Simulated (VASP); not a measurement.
# InBi: structure and properties in VASP, part 2 of 6

How well does optB86b-vdW reproduce what experiment finds for InBi? The cell is relaxed first, and properties follow on it. The start is a cell from a database of measured crystal structures.

VASP 6.6.1, plane waves and PAW; the level of theory is named at each step.

So far: The structure; First try.

### Step 3. Relaxing cell and atoms (optB86b-vdW)

Level of this step: optB86b-vdW; plane waves and PAW (In_d, Bi_d) (VASP).

The start need not lie at this functional's minimum. ISIF = 3 frees volume, shape and positions, and EDIFFG sets the threshold on forces and stress at which the search stops.

INCAR reads:

```
SYSTEM = InBi
PREC = Accurate
ENCUT = 400
EDIFF = 1E-06
NELM = 100
ISMEAR = 1
SIGMA = 0.2
LREAL = .FALSE.
ALGO = Normal
GGA = MK
AGGAC = 0
LUSE_VDW = .TRUE.
PARAM1 = 0.1234
PARAM2 = 1
LASPH = .TRUE.
NBANDS = 34
LORBIT = 11
LWAVE = .FALSE.
LCHARG = .FALSE.
KPAR = 4
IBRION = 2
NSW = 60
ISIF = 3
EDIFFG = -0.01
```

POSCAR reads:

```
InBi
1.0
    5.0050000000      0.0000000000      0.0000000000
    0.0000000000      5.0050000000      0.0000000000
    0.0000000000      0.0000000000      4.7710000000
In Bi
2 2
Direct
    0.0000000000      0.0000000000      0.0000000000
    0.5000000000      0.5000000000      0.0000000000
    0.0000000000      0.5000000000      0.3930000000
    0.5000000000      0.0000000000      0.6070000000
```

KPOINTS reads:

```
Automatic mesh
0
Gamma
5 5 5
0 0 0
```

PAW data sets: In_d and Bi_d (PBE family, release 64).

Run with:

```bash
$ mpirun -np 4 vasp_std
```

Log:

```text
[banner, memory and clock lines left out]
running    4 mpi-ranks, on    1 nodes
 distrk:  each k-point on    1 cores,    4 groups
 distr:  one band on    1 cores,    1 groups

 POSCAR found type information on POSCAR InBi
 POSCAR found :  2 types and       4 ions
 [... a notice as in an earlier step ...]

 [... a notice as in an earlier step ...]

 LDA part: xc-table for (Slater+PW92), standard interpolation
 POSCAR, INCAR and KPOINTS ok, starting setup
 FFT: planning ... GRIDC
 FFT: planning ... GRID_SOFT
 FFT: planning ... GRID
 WAVECAR not read
 entering main loop
       N       E                     dE             d eps       ncg     rms          rms(c)
DAV:   1     0.575189380061E+03    0.57519E+03   -0.24818E+04  1224   0.182E+03
DAV:   2     0.612124304941E+02   -0.51398E+03   -0.50889E+03  1224   0.487E+02
DAV:   3     0.233327440950E+01   -0.58879E+02   -0.58277E+02  1432   0.196E+02
DAV:   4    -0.297788532319E+00   -0.26311E+01   -0.26110E+01  1452   0.448E+01
DAV:   5    -0.439593805626E+00   -0.14181E+00   -0.14179E+00  2018   0.861E+00    0.294E+00
DAV:   6    -0.384973770206E+00    0.54620E-01   -0.12523E-01  1528   0.434E+00    0.156E+00
DAV:   7    -0.375194044756E+00    0.97797E-02   -0.54804E-02  1592   0.234E+00    0.335E-01
DAV:   8    -0.375305323939E+00   -0.11128E-03   -0.65568E-03  1620   0.825E-01    0.112E-01
DAV:   9    -0.375445887517E+00   -0.14056E-03   -0.47606E-04  1810   0.167E-01    0.371E-02
DAV:  10    -0.375445127938E+00    0.75958E-06   -0.35727E-05  1536   0.552E-02    0.856E-03
DAV:  11    -0.375445620564E+00   -0.49263E-06   -0.35102E-06  1032   0.140E-02
   1 F= -.37544562E+00 E0= -.37664749E+00  d E =-.375446E+00
 curvature:   0.00 expect dE= 0.000E+00 dE for cont linesearch  0.000E+00
 trial: gam= 0.00000 g(F)=  0.453E-02 g(S)=  0.711E-02 ort = 0.000E+00 (trialstep = 0.100E+01)
 search vector abs. value=  0.116E-01
 bond charge predicted
       N       E                     dE             d eps       ncg     rms          rms(c)
DAV:   1    -0.432720460321E+00   -0.57275E-01   -0.33602E+00  1728   0.146E+01    0.123E+00
DAV:   2    -0.397188717284E+00    0.35532E-01   -0.98921E-02  1630   0.398E+00    0.624E-01
DAV:   3    -0.384752204381E+00    0.12437E-01   -0.29538E-02  1692   0.204E+00    0.158E-01
DAV:   4    -0.384505070976E+00    0.24713E-03   -0.38359E-03  1488   0.576E-01    0.709E-02
DAV:   5    -0.384481932984E+00    0.23138E-04   -0.29346E-04  1794   0.134E-01    0.471E-02
DAV:   6    -0.384484084673E+00   -0.21517E-05   -0.31050E-05  1564   0.557E-02    0.865E-03
DAV:   7    -0.384483845514E+00    0.23916E-06   -0.22138E-06   862   0.189E-02
   2 F= -.38448385E+00 E0= -.38562775E+00  d E =-.903822E-02
[... from here on, the cycles between the ionic steps are left out ...]
   3 F= -.38808861E+00 E0= -.38926035E+00  d E =-.126430E-01
   4 F= -.39150635E+00 E0= -.39263822E+00  d E =-.341774E-02
   5 F= -.39150660E+00 E0= -.39263856E+00  d E =-.341799E-02
   6 F= -.39150319E+00 E0= -.39263636E+00  d E =-.341457E-02
   7 F= -.39192119E+00 E0= -.39305136E+00  d E =-.418005E-03
   8 F= -.39220009E+00 E0= -.39332416E+00  d E =-.696906E-03
   9 F= -.39249278E+00 E0= -.39359142E+00  d E =-.292690E-03
  10 F= -.39262337E+00 E0= -.39371195E+00  d E =-.423277E-03
  11 F= -.39263540E+00 E0= -.39371973E+00  d E =-.435306E-03
 curvature:  -1.97 expect dE=-0.327E-03 dE for cont linesearch -0.292E-05
 trial: gam= 0.68903 g(F)=  0.222E-05 g(S)=  0.164E-03 ort = 0.241E-04 (trialstep = 0.182E+01)
 search vector abs. value=  0.385E-03
 bond charge predicted
       N       E                     dE             d eps       ncg     rms          rms(c)
DAV:   1    -0.396206282099E+00   -0.35714E-02   -0.33208E-01  1432   0.420E+00    0.355E-01
DAV:   2    -0.394142866537E+00    0.20634E-02   -0.15200E-02  1804   0.133E+00    0.207E-01
DAV:   3    -0.392765362935E+00    0.13775E-02   -0.33001E-03  1686   0.729E-01    0.431E-02
DAV:   4    -0.392783873638E+00   -0.18511E-04   -0.68059E-04  1378   0.258E-01    0.268E-02
DAV:   5    -0.392776076481E+00    0.77972E-05   -0.44354E-05  1938   0.614E-02    0.156E-02
DAV:   6    -0.392775995531E+00    0.80950E-07   -0.33312E-06  1012   0.192E-02
  12 F= -.39277600E+00 E0= -.39387665E+00  d E =-.140598E-03
 trial-energy change:   -0.000141  1 .order   -0.000123   -0.000332    0.000085
 step:   1.5094(harm=  1.4465)  dis= 0.00287  next Energy=    -0.392783 (dE=-0.148E-03)
 reached required accuracy - stopping structural energy minimisation
```

Wall time 8.3 min (4 MPI ranks of Intel Xeon Platinum 8259CL at 2.50GHz (Skylake/Cascade Lake), shared host); peak memory 1.8 GiB; 33 min of CPU time.

Parts of OUTCAR (step 3):

```text
 Found     18 irreducible k-points:

   dimension x,y,z NGX =    36 NGY =   36 NGZ =   32
   dimension x,y,z NGXF=    72 NGYF=   72 NGZF=   64

   ENCUT  =  400.0 eV  29.40 Ry    5.42 a.u.   8.16  8.16  7.78*2*pi/ulx,y,z

   NELECT =      56.0000    total number of electrons

 E-fermi :   6.7528

 k-point     1 :       0.0000    0.0000    0.0000
  band No.  band energies     occupation
    ...
     23       2.3932      2.00000
     24       3.6417      2.00000
     25       3.6417      2.00000
     26       4.2076      2.00000
     27       4.7420      2.00000
     28       7.7135     -0.00000
     29       8.1021     -0.00000
     30       8.1021     -0.00000
     31      10.0831     -0.00000
     32      10.0831     -0.00000
    ...

 k-point     2 :       0.2000    0.0000    0.0000
  band No.  band energies     occupation
    ...
     24       2.5984      2.00000
     25       3.9228      2.00000
     26       4.7926      2.00000
     27       6.1615      2.00024
     28       6.4117      2.03662
     29       7.3495     -0.00020
     30       8.9472     -0.00000
     31       8.9915     -0.00000
     32       9.9658     -0.00000
     33      10.3402     -0.00000
    ...

Total vdW correction in eV:      9.8608521

  Total       -0.0293923     -0.0293923     -0.0248207      0.0000000      0.0000000      0.0000000
  in kB       -0.3944689     -0.3944689     -0.3331148      0.0000000      0.0000000      0.0000000
  external PRESSURE =      -0.3740176 kB  Pullay stress =       0.0000000 kB

  energy-cutoff  :      400.00
  volume of cell :      119.38
      direct lattice vectors                 reciprocal lattice vectors
     4.963611492  0.000000000  0.000000000     0.201466211  0.000000000  0.000000000
     0.000000000  4.963611492 -0.000000000     0.000000000  0.201466211 -0.000000000
     0.000000000  0.000000000  4.845460512     0.000000000  0.000000000  0.206378733

 POSITION                                       TOTAL-FORCE (eV/Angst)
 -----------------------------------------------------------------------------------
      0.00000      0.00000     -0.00000         0.000000      0.000000      0.000000
      2.48181      2.48181     -0.00000         0.000000     -0.000000      0.000000
      0.00000      2.48181      1.95565         0.000000     -0.000000     -0.004506
      2.48181      0.00000      2.88981         0.000000      0.000000      0.004506
 -----------------------------------------------------------------------------------
    total drift:                                0.000000      0.000000      0.000000

  FREE ENERGIE OF THE ION-ELECTRON SYSTEM (eV)
  ---------------------------------------------------
  free  energy   TOTEN  =        -0.3927759955 eV

  energy  without entropy=       -0.3960779490  energy(sigma->0) =       -0.39387665

Total vdW correction in eV:      9.8608768

 total charge
# of ion       s       p       d       tot
------------------------------------------
    1        0.998   0.488   9.853  11.339
    2        0.998   0.488   9.853  11.339
    3        1.532   1.341   9.911  12.783
    4        1.532   1.341   9.911  12.783
--------------------------------------------------
tot          5.059   3.658  39.528  48.245

[... 7 parts as in an earlier step ...]

[... 5 further parts left out ...]
```

The k-mesh is coarse for a metal. The PAW data sets were made with PBE, which is usual practice but a small mismatch for other functionals. The run keeps the 16 symmetry operations of its start, so it cannot find a distortion of lower symmetry.

Step by step:

```csv
step,energy less that of the first step (eV),largest force (eV/Å),pressure (GPa),volume (Å³)
1,0.0000,0.2167,0.23,119.51
2,-0.0090,0.1384,-0.11,120.26
3,-0.0126,0.0652,-0.46,121.00
4,-0.0161,0.0558,0.08,119.51
5,-0.0161,0.0583,0.10,119.51
6,-0.0161,0.0573,0.07,119.55
7,-0.0165,0.0386,0.02,119.60
8,-0.0168,0.0105,-0.06,119.68
9,-0.0170,0.0077,0.01,119.40
10,-0.0172,0.0055,0.06,119.26
11,-0.0172,0.0048,0.07,119.20
12,-0.0173,0.0045,-0.04,119.38
```

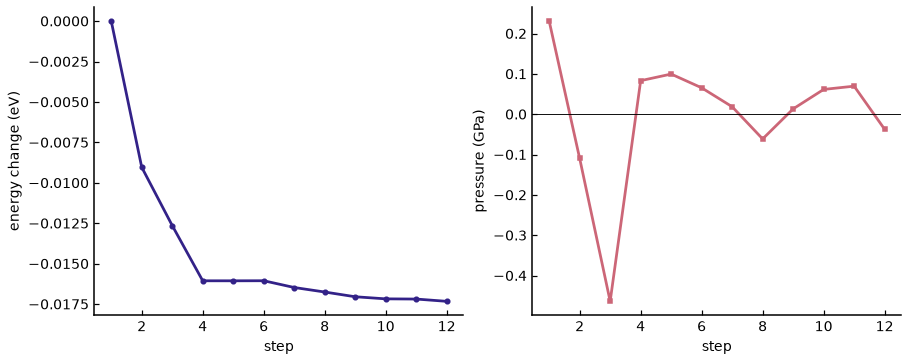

Energy and pressure along the relaxation.

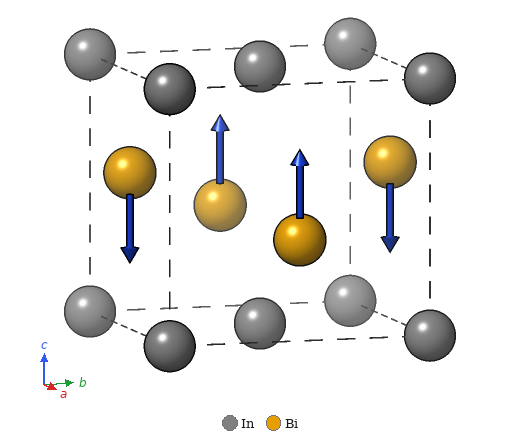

Displacements in the relaxation, exaggerated, measured against the changing cell; the longest in the cell stands for 0.05 Å. Some periodic images of atoms are drawn too.

```csv
"conventional cell, symmetrised",before,after,change
a (Å),5.005,4.964,-0.8 %
b (Å),5.005,4.964,-0.8 %
c (Å),4.771,4.845,+1.6 %
volume (Å³/atom),29.88,29.84,-0.1 %
```

The atoms that moved most (Å, as changes of fractional coordinates times the final cell):

```csv
atom,dx,dy,dz,length
Bi4,0.000,0.000,-0.051,0.051
Bi3,0.000,0.000,0.051,0.051
```

The relaxed structure:

```xyz
4
Lattice="4.9636 0.0000 0.0000 0.0000 4.9636 0.0000 0.0000 0.0000 4.8455" Properties=species:S:1:pos:R:3 pbc="T T T"
In    0.0000    0.0000    0.0000
In    2.4818    2.4818    0.0000
Bi    0.0000    2.4818    1.9556
Bi    2.4818    0.0000    2.8898
```

Numbers from this step:

| Item | Value |
| --- | --- |
| electrons | 56 |
| bands | 34 |
| irreducible k-points | 18 |
| symmetry operations | 16 |
| free energy (TOTEN) | -0.3928 eV |
| energy at zero smearing | -0.3939 eV |
| Fermi energy | 6.753 eV |
| pressure | -0.03740 GPa |
| metallic | yes |
| SCF cycles over all ionic steps | 76 |

It ends with a largest force of 0.005 eV/Å and a pressure of -0.04 GPa. The volume lies -0.1 % from that of the database's start, which holds the thermal and zero-point expansion of its experiment.

### Step 4. Density, ELF and potential (optB86b-vdW)

The relaxed cell gets a fresh self-consistent run, on a basis set for its own volume, to fix the density and to check the remaining stress.

INCAR: that of step 3 with these lines changed.

```diff
@@ -18,7 +18,5 @@
 LWAVE = .FALSE.
-LCHARG = .FALSE.
-KPAR = 4
-IBRION = 2
-NSW = 60
-ISIF = 3
-EDIFFG = -0.01
+LCHARG = .TRUE.
+ISIF = 2
+LELF = .TRUE.
+LVHAR = .TRUE.
```

POSCAR reads:

```
InBi
1.0
    4.9636114921      0.0000000000      0.0000000000
    0.0000000000      4.9636114921      0.0000000000
    0.0000000000      0.0000000000      4.8454605120
In Bi
2 2
Direct
    0.0000000000      0.0000000000      0.0000000000
    0.5000000000      0.5000000000      0.0000000000
    0.0000000000      0.5000000000      0.4036044969
    0.5000000000      0.0000000000      0.5963955031
```

KPOINTS is that of step 3.

Run with:

```bash
$ mpirun -np 4 vasp_std
```

Log:

```text
[banner, memory and clock lines left out]
running    4 mpi-ranks, on    1 nodes
 distrk:  each k-point on    4 cores,    1 groups
 distr:  one band on    1 cores,    4 groups

 POSCAR found type information on POSCAR InBi
 POSCAR found :  2 types and       4 ions
 [... a notice as in an earlier step ...]

 [... a notice as in an earlier step ...]

 LDA part: xc-table for (Slater+PW92), standard interpolation
|                                                                             |
|           W    W    AA    RRRRR   N    N  II  N    N   GGGG   !!!           |
|           W    W   A  A   R    R  NN   N  II  NN   N  G    G  !!!           |
|           W    W  A    A  R    R  N N  N  II  N N  N  G       !!!           |
|           W WW W  AAAAAA  RRRRR   N  N N  II  N  N N  G  GGG   !            |
|           WW  WW  A    A  R   R   N   NN  II  N   NN  G    G                |
|           W    W  A    A  R    R  N    N  II  N    N   GGGG   !!!           |
|                                                                             |
|     The number of bands has been changed from the values supplied in        |
|     The orbitals not found in the WAVECAR file will be initialized with     |
|     random numbers, which is usually adequate. For correlated               |
|     calculations, however, you should redo the groundstate calculation.     |
|     I found NBANDS = 34. Now, NBANDS = 36.                                  |
|                                                                             |

 POSCAR, INCAR and KPOINTS ok, starting setup
 FFT: planning ... GRIDC
 FFT: planning ... GRID_SOFT
 FFT: planning ... GRID
 WAVECAR not read
 entering main loop
       N       E                     dE             d eps       ncg     rms          rms(c)
DAV:   1     0.586879079561E+03    0.58688E+03   -0.24131E+04  1296   0.173E+03
DAV:   2     0.650325738095E+02   -0.52185E+03   -0.51404E+03  1296   0.478E+02
DAV:   3     0.250025944087E+01   -0.62532E+02   -0.61944E+02  1516   0.192E+02
DAV:   4    -0.309281280861E+00   -0.28095E+01   -0.28044E+01  1592   0.438E+01
DAV:   5    -0.453059084555E+00   -0.14378E+00   -0.14377E+00  2036   0.840E+00    0.285E+00
DAV:   6    -0.402275230788E+00    0.50784E-01   -0.11805E-01  1664   0.397E+00    0.151E+00
DAV:   7    -0.392676122900E+00    0.95991E-02   -0.50067E-02  1680   0.215E+00    0.327E-01
DAV:   8    -0.392851712722E+00   -0.17559E-03   -0.61244E-03  1732   0.754E-01    0.958E-02
DAV:   9    -0.392969509267E+00   -0.11780E-03   -0.41626E-04  1992   0.151E-01    0.325E-02
DAV:  10    -0.392968710490E+00    0.79878E-06   -0.27560E-05  1536   0.435E-02    0.745E-03
DAV:  11    -0.392968715198E+00   -0.47075E-08   -0.40448E-06  1124   0.134E-02
   1 F= -.39296872E+00 E0= -.39406974E+00  d E =0.330308E-02
```

Wall time 16 s (4 MPI ranks); peak memory 0.95 GiB.

From OUTCAR (step 4):

```text
  LATTYP: Found a simple tetragonal cell.
 ALAT       =     4.9636114921
 C/A-ratio  =     0.9761965697

 Found     18 irreducible k-points:

   k-points           NKPTS =     18   k-points in BZ     NKDIM =     18   number of bands    NBANDS=     36

   dimension x,y,z NGX =    32 NGY =   32 NGZ =   32
   dimension x,y,z NGXF=    64 NGYF=   64 NGZF=   64

   ENCUT  =  400.0 eV  29.40 Ry    5.42 a.u.   8.09  8.09  7.90*2*pi/ulx,y,z

   NELECT =      56.0000    total number of electrons

 E-fermi :   6.7527

 k-point     1 :       0.0000    0.0000    0.0000
  band No.  band energies     occupation
    ...
     23       2.3932      2.00000
     24       3.6417      2.00000
     25       3.6417      2.00000
     26       4.2076      2.00000
     27       4.7419      2.00000
     28       7.7132     -0.00000
     29       8.1021     -0.00000
     30       8.1021     -0.00000
     31      10.0832     -0.00000
     32      10.0832     -0.00000
    ...

 k-point     2 :       0.2000    0.0000    0.0000
  band No.  band energies     occupation
    ...
     24       2.5984      2.00000
     25       3.9228      2.00000
     26       4.7925      2.00000
     27       6.1615      2.00024
     28       6.4115      2.03659
     29       7.3494     -0.00020
     30       8.9471     -0.00000
     31       8.9914     -0.00000
     32       9.9659     -0.00000
     33      10.3403     -0.00000
    ...

Total vdW correction in eV:      9.8608700

  Total       -0.0386094     -0.0386094     -0.0027724      0.0000000     -0.0000000      0.0000000
  in kB       -0.5181716     -0.5181716     -0.0372084      0.0000000     -0.0000000      0.0000000
  external PRESSURE =      -0.3578505 kB  Pullay stress =       0.0000000 kB

  energy-cutoff  :      400.00
  volume of cell :      119.38
      direct lattice vectors                 reciprocal lattice vectors
     4.963611492  0.000000000  0.000000000     0.201466211  0.000000000  0.000000000
     0.000000000  4.963611492  0.000000000     0.000000000  0.201466211  0.000000000
     0.000000000  0.000000000  4.845460512     0.000000000  0.000000000  0.206378733

 POSITION                                       TOTAL-FORCE (eV/Angst)
 -----------------------------------------------------------------------------------
      0.00000      0.00000      0.00000         0.000000      0.000000      0.000000
      2.48181      2.48181      0.00000         0.000000     -0.000000      0.000000
      0.00000      2.48181      1.95565         0.000000     -0.000000     -0.005337
      2.48181      0.00000      2.88981         0.000000      0.000000      0.005337
 -----------------------------------------------------------------------------------
    total drift:                                0.000000     -0.000000     -0.000000

  FREE ENERGIE OF THE ION-ELECTRON SYSTEM (eV)
  ---------------------------------------------------
  free  energy   TOTEN  =        -0.3929687152 eV

  energy  without entropy=       -0.3962717995  energy(sigma->0) =       -0.39406974

Total vdW correction in eV:      9.8608304

 total charge
# of ion       s       p       d       tot
------------------------------------------
    1        0.998   0.488   9.853  11.339
    2        0.998   0.488   9.853  11.339
    3        1.532   1.341   9.911  12.784
    4        1.532   1.341   9.911  12.784
--------------------------------------------------
tot          5.059   3.658  39.528  48.245

[... 3 parts as in an earlier step ...]

[... 6 further parts left out ...]
```

This step gave:

```yaml
scf_cycles: 11
bands: 36
free_energy_toten: -0.3930 eV
energy_at_zero_smearing: -0.3941 eV
pressure: -0.03579 GPa
```

Valence electrons inside each PAW sphere by angular momentum. Sphere charges, by row:

```csv
atom,s (e),p (e),d (e),tot (e)
In1,0.998,0.488,9.853,11.34
In2,0.998,0.488,9.853,11.34
Bi3,1.532,1.341,9.911,12.78
Bi4,1.532,1.341,9.911,12.78
```

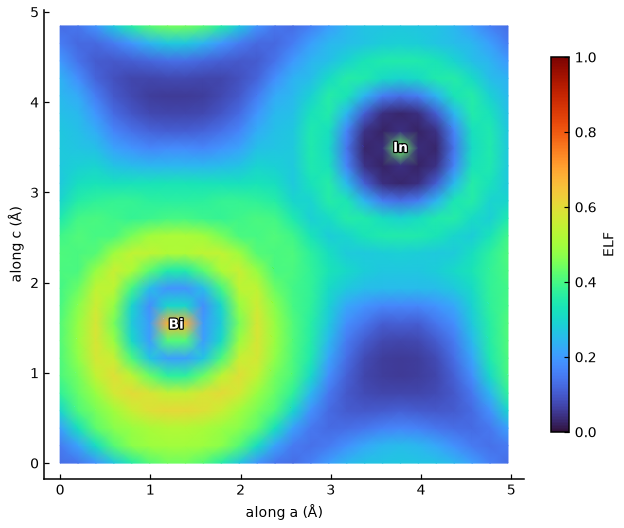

ELF in the ac plane at fractional y = 0.000, with atoms of In and Bi within 0.2 Å of it. It is the smooth field of the valence electrons, not physical close to the nuclei. The map starts off the cell's origin, so that atoms lie inside it.

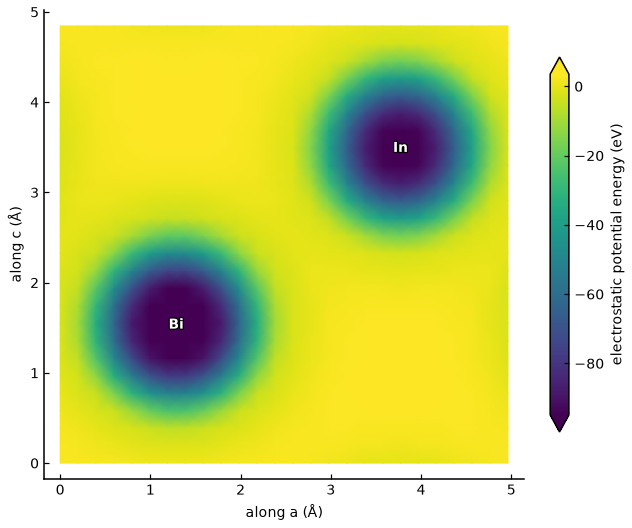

Electrostatic potential energy in the ac plane at fractional y = 0.000, with atoms of In and Bi within 0.2 Å of it. With pseudopotentials it is smooth inside the atoms' cores, unlike the true potential. The map starts off the cell's origin, so that atoms lie inside it.

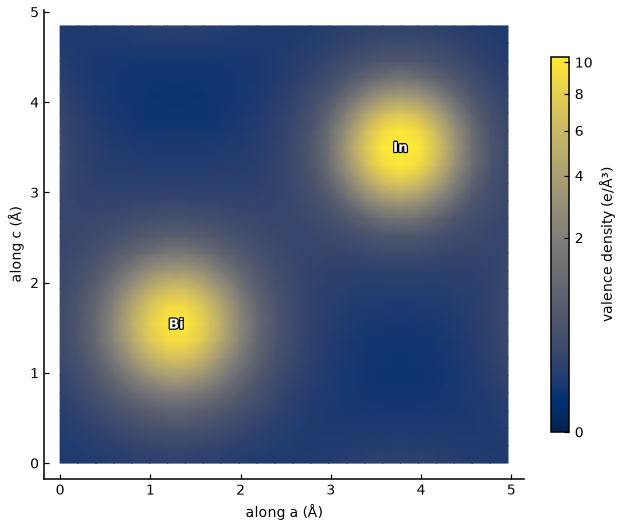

Valence density in the ac plane at fractional y = 0.000, with atoms of In and Bi within 0.2 Å of it. It is the smooth field of the valence electrons, not physical close to the nuclei. The map starts off the cell's origin, so that atoms lie inside it. The colour scale is stretched toward low values.

In this run the pressure is -0.04 GPa, small enough to go on.

[end of part 2 of 6]

[Lines on the potential files, build, host, timing and source positions are cut from VASP's logs without a mark.]

[Logs are printed without paths, hosts, clocks, repeated set-up lines and the standing remarks that a program may print on its own settings, such as how far it seeks lower states.]

[Hosts, paths, dates, database ids (printed as entryN), source tags and the programs' standing remarks are cut or masked in the printed files.]

[A measured line is paired with the nearest computed mode of its activity, which favours agreement.]

[In band tables of VASP the shares of atoms and orbitals are scaled to a sum of 1 inside the atoms' spheres.]
